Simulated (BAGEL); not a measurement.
# HF/3-21G (density fitting with qzvpp-jkfit) run of C2H3ClF2 (SMILES FCC(F)Cl)

What is the electronic atomisation energy of C2H3ClF2 at HF/3-21G (density fitting with qzvpp-jkfit)? 

The results are computed with BAGEL 1.2.2.

12 further runs of the same task are left out: 12 set aside as unsound or not needed.

## (1) The system as given

C2H3ClF2: 8 atoms, total charge 0, spin state singlet. SMILES: `FCC(F)Cl`. The shape is that of a PBE0-D4/def2-TZVP optimisation. This is one conformer, not always the lowest.

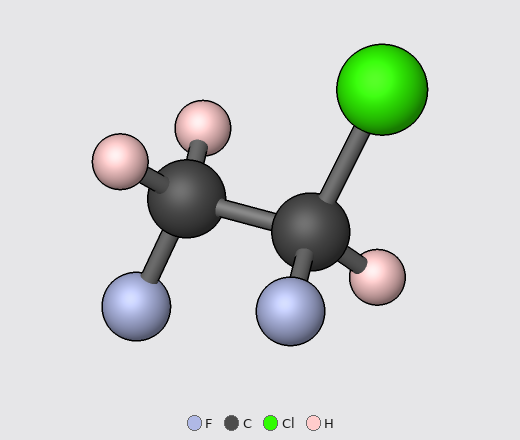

Viewed from a chosen angle; fluorine light blue, carbon dark grey, chlorine green, hydrogen pink.

## (2) A single-point energy at HF/3-21G (density fitting with qzvpp-jkfit)

Contents of job.json:

```json
{ "bagel" : [

{
  "title" : "molecule",
  "basis" : "3-21g",
  "df_basis" : "qzvpp-jkfit",
  "angstrom" : true,
  "geometry" : [
    { "atom" : "F", "xyz" : [   -0.356100,   -0.815200,    1.579400 ] },
    { "atom" : "C", "xyz" : [    0.298000,    0.039200,    0.725000 ] },
    { "atom" : "C", "xyz" : [   -0.320800,   -0.068900,   -0.644800 ] },
    { "atom" : "F", "xyz" : [   -0.104600,   -1.302200,   -1.162600 ] },
    { "atom" : "Cl", "xyz" : [    0.420900,    1.153900,   -1.694200 ] },
    { "atom" : "H", "xyz" : [    0.197500,    1.061200,    1.096600 ] },
    { "atom" : "H", "xyz" : [    1.353200,   -0.241400,    0.675300 ] },
    { "atom" : "H", "xyz" : [   -1.395900,    0.116300,   -0.630600 ] }
  ]
},
{ "title" : "hf" },
{ "title" : "print", "file" : "orbitals.molden", "orbitals" : true }

]}
```

Launch:

```bash
$ BAGEL_NUM_THREADS=1 BAGEL job.json > job.out
```

Output:

```text
* using 1 threads per process

  ===============================================================
  ===============================================================

  *** Geometry ***

  { "atom" : "F", "xyz" : [     -0.672931,     -1.540505,      2.984633 ] },
  { "atom" : "C", "xyz" : [      0.563138,      0.074077,      1.370051 ] },
  { "atom" : "C", "xyz" : [     -0.606224,     -0.130202,     -1.218495 ] },
  { "atom" : "F", "xyz" : [     -0.197665,     -2.460801,     -2.196996 ] },
  { "atom" : "Cl", "xyz" : [      0.795386,      2.180555,     -3.201574 ] },
  { "atom" : "H", "xyz" : [      0.373221,      2.005377,      2.072274 ] },
  { "atom" : "H", "xyz" : [      2.557177,     -0.456180,      1.276132 ] },
  { "atom" : "H", "xyz" : [     -2.637869,      0.219775,     -1.191661 ] },

  Number of auxiliary basis functions:      486

  Since a DF basis is specified, we compute 2- and 3-index integrals:
    o Being stored without compression. Storage requirement is 0.012 GB

  Number of basis functions:       55
  Number of electrons      :       50

    * METHOD: MOLECULE                             0.29

  *** RHF ***

  === Nuclear Repulsion ===
   233.3823098059

      * DIIS with orbital gradients will be used.

  === RHF iteration (3-21g) ===
      0       -731.97452415          0.02396392           0.07
      1       -732.08202591          0.01450225           0.06
      2       -732.12426574          0.00152302           0.07
      3       -732.12534513          0.00028388           0.07
      4       -732.12539334          0.00011853           0.06
      5       -732.12540052          0.00002515           0.07
      6       -732.12540089          0.00000655           0.07
      7       -732.12540090          0.00000201           0.06
      8       -732.12540091          0.00000056           0.06
      9       -732.12540091          0.00000018           0.07
     10       -732.12540091          0.00000006           0.07
     11       -732.12540091          0.00000002           0.07
     12       -732.12540091          0.00000001           0.06
    * SCF iteration converged.

    * Permanent dipole moment:
           (    0.068261,    -0.632740,    -0.375910) a.u.

    * METHOD: HF                                   1.04

    * METHOD: PRINT                                0.01

  ===============================================================
```

Run time: 1.5 s. Hardware: 1 thread of Arm Neoverse N1, shared host.

## (3) The C atom, same level

Contents of input.json:

```json
{ "bagel" : [

{
  "title" : "molecule",
  "basis" : "3-21g",
  "df_basis" : "qzvpp-jkfit",
  "angstrom" : "true",
  "geometry" : [
    { "atom" : "C", "xyz" : [    0.000000,    0.000000,    0.000000 ] }
  ]
},
{ "title" : "uhf", "nopen" : 2 },
{ "title" : "print", "file" : "orbitals.molden", "orbitals" : "true" }

]}
```

Run the same way, it converges to -37.48108 Eh (log not shown).

## (4) The Cl atom

Contents of job.json:

```json
{ "bagel": [

{
  "title": "molecule",
  "basis": "3-21g",
  "df_basis": "qzvpp-jkfit",
  "angstrom": "true",
  "geometry": [
    { "atom": "Cl", "xyz": [       0.000000,       0.000000,       0.000000 ] }
  ]
},

{ "title": "uhf", "nopen": 1 },

{ "title": "print", "file": "orbitals.molden", "orbitals": "true" }

]}
```

Run the same way, it converges to -457.27650 Eh (log not shown).

## (5) The F atom

Contents of input.json:

```json
{ "bagel" : [

{
  "title" : "molecule",
  "basis" : "3-21g",
  "df_basis" : "qzvpp-jkfit",
  "angstrom" : "true",
  "geometry" : [
    { "atom" : "F", "xyz" : [    0.000000,    0.000000,    0.000000 ] }
  ]
},
{
  "title" : "uhf",
  "nopen" : 1
},
{
  "title" : "print",
  "file" : "orbitals.molden",
  "orbitals" : "true"
}

]}
```

Run the same way, it converges to -98.84494 Eh (log not shown).

## (6) The H atom at the same level

Contents of hf.json:

```json
{ "bagel" : [

{
  "title" : "molecule",
  "basis" : "3-21g",
  "df_basis" : "qzvpp-jkfit",
  "angstrom" : true,
  "geometry" : [
    { "atom" : "H", "xyz" : [    0.000000,    0.000000,    0.000000 ] }
  ]
},
{ "title" : "uhf", "nopen" : 1 },
{ "title" : "print", "file" : "orbitals.molden", "orbitals" : true }

]}
```

Run the same way, it converges to -0.49620 Eh (log not shown).

## (7) What came out

Level: HF/3-21G (density fitting with qzvpp-jkfit).

| quantity | value |
| --- | --- |
| molecule: total energy | -732.12540 Eh |
| molecule: dipole moment | 1.88 D |
| molecule: HOMO energy | -12.75 eV |
| molecule: LUMO energy | 4.92 eV |
| molecule: HOMO–LUMO gap | 17.67 eV |
| C atom: total energy | -37.48108 Eh |
| C atom: dipole moment | 0.00 D |
| C atom: ⟨S²⟩ | 2.001 |
| Cl atom: total energy | -457.27650 Eh |
| Cl atom: dipole moment | 0.00 D |
| Cl atom: ⟨S²⟩ | 0.750 |
| F atom: total energy | -98.84494 Eh |
| F atom: dipole moment | 0.00 D |
| F atom: ⟨S²⟩ | 0.750 |
| H atom: total energy | -0.49620 Eh |
| H atom: dipole moment | 0.00 D |
| H atom: ⟨S²⟩ | 0.750 |
| electronic atomisation energy | 19.273 eV |

In words: Taking the molecule apart into free atoms costs 19.27 eV (1860 kJ/mol), before zero-point energy and without spin-orbit coupling. Hartree–Fock lacks the correlation of the bonding pairs, which as a rule makes this value much too low; in minimal bases other errors can mask that. The basis has no polarisation functions, which makes bonds too weak.
